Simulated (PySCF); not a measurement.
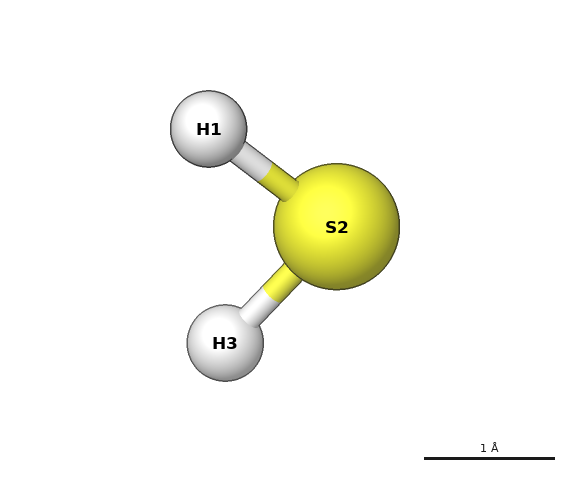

Orthographic view with a scale bar. Computed geometry: PBE0-D4/def2-TZVP optimisation. No frequency run is at hand to confirm it as a minimum.

Reconstruct the coordinates (Å) as seen: x to the right, y up, z towards the viewer, origin at the mean of the atomic positions.

```xyz
3
H2S
H   -0.37   0.80   0.50
S    0.62   0.05   0.00
H   -0.24  -0.85  -0.50
```

Run time: the PBE0-D4/def2-TZVP relaxation behind this (3 atoms in its input) took 4.7 s (wall time) on 4 threads of Intel Xeon at 2.5 GHz. The host was shared with other jobs, which can slow a run.
